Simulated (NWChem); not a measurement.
**SiF4: geometry relaxation (part 1 of 4)**

System: SiF4, SMILES F[Si](F)(F)F.
Method: HF/3-21G, RHF (NWChem 7.3.0).

The geometry comes from this level: PBE0-D4/def2-TZVP.

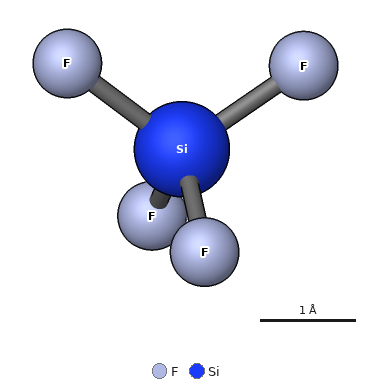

The starting structure (ball-and-stick view, seen at a tilt). Bond lengths as drawn: F–Si 1.56 Å.

Input
```
start test
memory total 2200 mb
charge 0

geometry
  F        0.143200      -0.791930       1.338460
  Si       0.000000       0.000000       0.000000
  F       -1.047100       1.144420       0.181750
  F       -0.477230      -0.967810      -1.129040
  F        1.381130       0.615320      -0.391170
end

basis spherical bse
  * library 3-21G
end

scf
  thresh 1e-07
  maxiter 80
  print low
end

driver
  maxiter 60
end

freq
  temp 2 298.15 500
end

task scf optimize
task scf frequencies
```

Run on 1 thread of Intel Xeon @ 2.50GHz (Skylake/Cascade Lake), 189 GiB of memory available, shared host.

Command:
```bash
nwchem test.nw > test.out
```

What the program printed
```
Northwest Computational Chemistry Package (NWChem) 7.3.0
             --------------------------------------------------------

           Job information
           ---------------

    nwchem branch   = 7.3.0
    use scalapack   = T
    input           = test.nw
    prefix          = test.
    data base       = ./test.db
    status          = startup
    nproc           =        1

           Memory information
           ------------------

    heap     =     72089600 doubles =      550.0 Mbytes
    stack    =     72089597 doubles =      550.0 Mbytes
    global   =    144179200 doubles =     1100.0 Mbytes (distinct from heap & stack)
    total    =    288358397 doubles =     2200.0 Mbytes
    verify   = yes
    hardfail = no

           Directory information
           ---------------------

  0 permanent = .
  0 scratch   = .

                                NWChem Input Module
                                -------------------

 Scaling coordinates for geometry "geometry" by  1.889725989
 (inverse scale =  0.529177249)

 C1  symmetry detected

          ------
          auto-z
          ------
  Looking for out-of-plane bends
  no constraints, skipping    0.0000000000000000
  no constraints, skipping    0.0000000000000000

                             Geometry "geometry" -> ""
                             -------------------------

 Output coordinates in angstroms (scale by  1.889725989 to convert to a.u.)

  No.       Tag          Charge          X              Y              Z
 ---- ---------------- ---------- -------------- -------------- --------------
    1 F                    9.0000     0.77107975    -0.83363234    -1.07220692
    2 Si                  14.0000    -0.00000000     0.00000000     0.00000000
    3 F                    9.0000    -0.62729749    -0.96397879     1.05659423
    4 F                    9.0000    -1.13342961     0.81999173    -0.69432476
    5 F                    9.0000     0.98964735     0.97761940     0.70993745

      Atomic Mass
      -----------

      F                 18.998400
      Si                27.976930

 Effective nuclear repulsion energy (a.u.)     271.6109591990

            Nuclear Dipole moment (a.u.)
            ----------------------------
        X                 Y               Z
 ---------------- ---------------- ----------------
     0.0000000000     0.0000000000    -0.0000000000

                                Z-matrix (autoz)
                                --------

 Units are Angstrom for bonds and degrees for angles

      Type          Name      I     J     K     L     M      Value
      ----------- --------  ----- ----- ----- ----- ----- ----------
    1 Stretch                  1     2                       1.56177
    2 Stretch                  2     3                       1.56178
    3 Stretch                  2     4                       1.56177
    4 Stretch                  2     5                       1.56178
    5 Bend                     1     2     3               109.46955
    6 Bend                     1     2     4               109.47200
    7 Bend                     1     2     5               109.47197
    8 Bend                     3     2     4               109.47195
    9 Bend                     3     2     5               109.47226
   10 Bend                     4     2     5               109.46960

            XYZ format geometry
            -------------------
     5
 geometry
 F                     0.77107975    -0.83363234    -1.07220692
 Si                   -0.00000000     0.00000000     0.00000000
 F                    -0.62729749    -0.96397879     1.05659423
 F                    -1.13342961     0.81999173    -0.69432476
 F                     0.98964735     0.97761940     0.70993745

 ==============================================================================
                                internuclear distances
 ------------------------------------------------------------------------------
       center one      |      center two      | atomic units |  angstroms
 ------------------------------------------------------------------------------
    2 Si               |   1 F                |     2.95132  |     1.56177
    3 F                |   2 Si               |     2.95133  |     1.56178
    4 F                |   2 Si               |     2.95132  |     1.56177
    5 F                |   2 Si               |     2.95133  |     1.56178
 ------------------------------------------------------------------------------
                         number of included internuclear distances:          4
 ==============================================================================

 ==============================================================================
                                 internuclear angles
 ------------------------------------------------------------------------------
        center 1       |       center 2       |       center 3       |  degrees
 ------------------------------------------------------------------------------
    1 F                |   2 Si               |   3 F                |   109.47
    1 F                |   2 Si               |   4 F                |   109.47
    1 F                |   2 Si               |   5 F                |   109.47
    3 F                |   2 Si               |   4 F                |   109.47
    3 F                |   2 Si               |   5 F                |   109.47
    4 F                |   2 Si               |   5 F                |   109.47
 ------------------------------------------------------------------------------
                            number of included internuclear angles:          6
 ==============================================================================

 Summary of "ao basis" -> "" (spherical)
 ------------------------------------------------------------------------------
       Tag                 Description            Shells   Functions and Types
 ---------------- ------------------------------  ------  ---------------------
 *                           3-21G                    on all atoms

                           NWChem Geometry Optimization
                           ----------------------------

  no constraints, skipping    0.0000000000000000
 maximum gradient threshold         (gmax) =   0.000450
 rms gradient threshold             (grms) =   0.000300
 maximum cartesian step threshold   (xmax) =   0.001800
 rms cartesian step threshold       (xrms) =   0.001200
 fixed trust radius                (trust) =   0.300000
 maximum step size to saddle      (sadstp) =   0.100000
 energy precision                  (eprec) =   1.0D-07
 maximum number of steps          (nptopt) =   60
 initial hessian option           (inhess) =    0
 line search option               (linopt) =    1
 hessian update option            (modupd) =    1
 saddle point option              (modsad) =    0
 initial eigen-mode to follow     (moddir) =    0
 initial variable to follow       (vardir) =    0
 follow first negative mode     (firstneg) =    T
 apply conjugacy                    (opcg) =    F
 source of zmatrix                         =   autoz

          -------------------
          Energy Minimization
          -------------------

 Names of Z-matrix variables
    1              2              3              4              5
    6              7              8              9             10

 Variables with the same non-blank name are constrained to be equal

 Using diagonal initial Hessian
 Scaling for Hessian diagonals: bonds = 1.00  angles = 0.25  torsions = 0.10

          --------
          Step   0
          --------

                         Geometry "geometry" -> "geometry"
                         ---------------------------------

 Output coordinates in angstroms (scale by  1.889725989 to convert to a.u.)

  No.       Tag          Charge          X              Y              Z
 ---- ---------------- ---------- -------------- -------------- --------------
    1 F                    9.0000     0.77107975    -0.83363234    -1.07220692
    2 Si                  14.0000    -0.00000000     0.00000000     0.00000000
    3 F                    9.0000    -0.62729749    -0.96397879     1.05659423
    4 F                    9.0000    -1.13342961     0.81999173    -0.69432476
    5 F                    9.0000     0.98964735     0.97761940     0.70993745

      Atomic Mass
      -----------

      F                 18.998400
      Si                27.976930

 Effective nuclear repulsion energy (a.u.)     271.6109591990

            Nuclear Dipole moment (a.u.)
            ----------------------------
        X                 Y               Z
 ---------------- ---------------- ----------------
     0.0000000000     0.0000000000    -0.0000000000

                      Basis "ao basis" -> "ao basis" (spherical)
                      -----
  [basis functions not shown]

 Summary of "ao basis" -> "ao basis" (spherical)
 ------------------------------------------------------------------------------
       Tag                 Description            Shells   Functions and Types
 ---------------- ------------------------------  ------  ---------------------
 F                           3-21G                   5        9   3s2p
 Si                          3-21G                   7       13   4s3p

                                 NWChem SCF Module
                                 -----------------

  ao basis        = "ao basis"
  functions       =    49
  atoms           =     5
  closed shells   =    25
  open shells     =     0
  charge          =   0.00
  wavefunction    = RHF
  input vectors   = atomic
  output vectors  = ./test.movecs
  use symmetry    = F
  symmetry adapt  = F

 Forming initial guess at       0.1s

 Starting SCF solution at       0.2s

       Final RHF  results
       ------------------

         Total SCF energy =   -683.270154110183
      One-electron energy =  -1493.504738338954
      Two-electron energy =    538.623625029784
 Nuclear repulsion energy =    271.610959198988

        Time for solution =      1.5s

                              NWChem Gradients Module
                              -----------------------

                         RHF ENERGY GRADIENTS

    atom               coordinates                        gradient
                 x          y          z           x          y          z
   1 F       1.457129  -1.575337  -2.026177   -0.011437   0.012362   0.015904
   2 Si     -0.000000   0.000000   0.000000   -0.000001  -0.000001  -0.000005
   3 F      -1.185420  -1.821656   1.996674    0.009302   0.014292  -0.015669
   4 F      -2.141871   1.549560  -1.312084    0.016811  -0.012160   0.010298
   5 F       1.870162   1.847433   1.341587   -0.014675  -0.014494  -0.010528

  no constraints, skipping    0.0000000000000000

@ ---- ---------------- -------- -------- -------- -------- -------- --------
@    0    -683.27015411  0.0D+00  0.02316  0.01465  0.00000  0.00000      2.1

                                Z-matrix (autoz)
                                --------

 Units are Angstrom for bonds and degrees for angles

      Type          Name      I     J     K     L     M      Value     Gradient
      ----------- --------  ----- ----- ----- ----- ----- ---------- ----------
    1 Stretch                  1     2                       1.56177   -0.02316
    2 Stretch                  2     3                       1.56178   -0.02316
    3 Stretch                  2     4                       1.56177   -0.02316
    4 Stretch                  2     5                       1.56178   -0.02316
    5 Bend                     1     2     3               109.46955   -0.00000
    6 Bend                     1     2     4               109.47200    0.00000
    7 Bend                     1     2     5               109.47197    0.00000
    8 Bend                     3     2     4               109.47195    0.00000
    9 Bend                     3     2     5               109.47226    0.00000
   10 Bend                     4     2     5               109.46960   -0.00000

  no constraints, skipping    0.0000000000000000
  no constraints, skipping    0.0000000000000000
  no constraints, skipping    0.0000000000000000
                                 NWChem SCF Module
                                 -----------------

  ao basis        = "ao basis"
  functions       =    49
  atoms           =     5
  closed shells   =    25
  open shells     =     0
  charge          =   0.00
  wavefunction    = RHF
  input vectors   = ./test.movecs
  output vectors  = ./test.movecs
  use symmetry    = F
  symmetry adapt  = F

 Forming initial guess at       2.1s

 Starting SCF solution at       2.1s

       Final RHF  results
       ------------------

         Total SCF energy =   -683.272079903787
      One-electron energy =  -1485.575404782950
      Two-electron energy =    534.736527933198
 Nuclear repulsion energy =    267.566796945966

        Time for solution =      1.5s

 Line search:
     step= 1.00 grad=-4.1D-03 hess= 2.2D-03 energy=   -683.272080 mode=accept
 new step= 1.00                   predicted energy=   -683.272080
  no constraints, skipping    0.0000000000000000
  no constraints, skipping    0.0000000000000000
  no constraints, skipping    0.0000000000000000

          --------
          Step   1
          --------

                         Geometry "geometry" -> "geometry"
                         ---------------------------------

 Output coordinates in angstroms (scale by  1.889725989 to convert to a.u.)

  No.       Tag          Charge          X              Y              Z
 ---- ---------------- ---------- -------------- -------------- --------------
    1 F                    9.0000     0.78274035    -0.84622275    -1.08842076
    2 Si                  14.0000    -0.00000014    -0.00000010    -0.00000048
    3 F                    9.0000    -0.63678138    -0.97853531     1.07257192
    4 F                    9.0000    -1.15056854     0.83237645    -0.70482360
    5 F                    9.0000     1.00460970     0.99238170     0.72067293

      Atomic Mass
      -----------

      F                 18.998400
      Si                27.976930

 Effective nuclear repulsion energy (a.u.)     267.5667969460

            Nuclear Dipole moment (a.u.)
            ----------------------------
        X                 Y               Z
 ---------------- ---------------- ----------------
    -0.0000012825    -0.0000009044    -0.0000045498

                                 NWChem SCF Module
                                 -----------------

  ao basis        = "ao basis"
  functions       =    49
  atoms           =     5
  closed shells   =    25
  open shells     =     0
  charge          =   0.00
  wavefunction    = RHF
  input vectors   = ./test.movecs
  output vectors  = ./test.movecs
  use symmetry    = F
  symmetry adapt  = F

  The SCF is already converged

         Total SCF energy =   -683.272079903787

                              NWChem Gradients Module
                              -----------------------

                         RHF ENERGY GRADIENTS

    atom               coordinates                        gradient
                 x          y          z           x          y          z
   1 F       1.479165  -1.599129  -2.056817    0.000528  -0.000571  -0.000733
   2 Si     -0.000000  -0.000000  -0.000001    0.000000   0.000000   0.000000
   3 F      -1.203342  -1.849164   2.026867   -0.000429  -0.000660   0.000722
   4 F      -2.174259   1.572963  -1.331923   -0.000775   0.000562  -0.000475
   5 F       1.898437   1.875329   1.361874    0.000677   0.000669   0.000485

  no constraints, skipping    0.0000000000000000

  ---- ---------------- -------- -------- -------- -------- -------- --------
@    1    -683.27207990 -1.9D-03  0.00107  0.00068  0.02304  0.03239      3.9

                                Z-matrix (autoz)
                                --------

 Units are Angstrom for bonds and degrees for angles

      Type          Name      I     J     K     L     M      Value     Gradient
      ----------- --------  ----- ----- ----- ----- ----- ---------- ----------
    1 Stretch                  1     2                       1.58538    0.00107
    2 Stretch                  2     3                       1.58538    0.00107
    3 Stretch                  2     4                       1.58538    0.00107
    4 Stretch                  2     5                       1.58538    0.00107
    5 Bend                     1     2     3               109.47060   -0.00000
    6 Bend                     1     2     4               109.47164    0.00000
    7 Bend                     1     2     5               109.47150    0.00000
    8 Bend                     3     2     4               109.47151    0.00000
    9 Bend                     3     2     5               109.47151    0.00000
   10 Bend                     4     2     5               109.47057   -0.00000

  no constraints, skipping    0.0000000000000000
  no constraints, skipping    0.0000000000000000
  no constraints, skipping    0.0000000000000000
                                 NWChem SCF Module
                                 -----------------
```

The NWChem run behind this (5 atoms in its input) needed 11 s of wall time on one thread of Intel Xeon at 2.5 GHz (Skylake/Cascade Lake). The machine was shared with other jobs.
